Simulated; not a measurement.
# Structure: Antimonene, 1 layers

Antimonene, 1 layers; a = 4.120 Å in the plane. The picture shows the structure after relaxing the atoms with PBE with D3(BJ) dispersion.

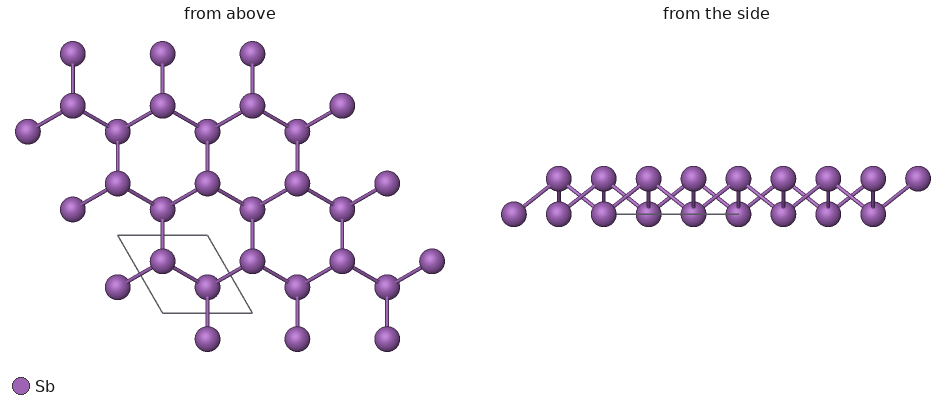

The atoms lie in two planes 1.63 Å apart, so the sheet is buckled. Around each Sb lie three Sb, 2.88 Å away.

Run time: 23 s on 2 threads of Arm Neoverse N1, shared host (relaxation of atoms, PBE-D3(BJ), Sb, 2 atoms, k-mesh 12×12×1, cutoff 420 eV).
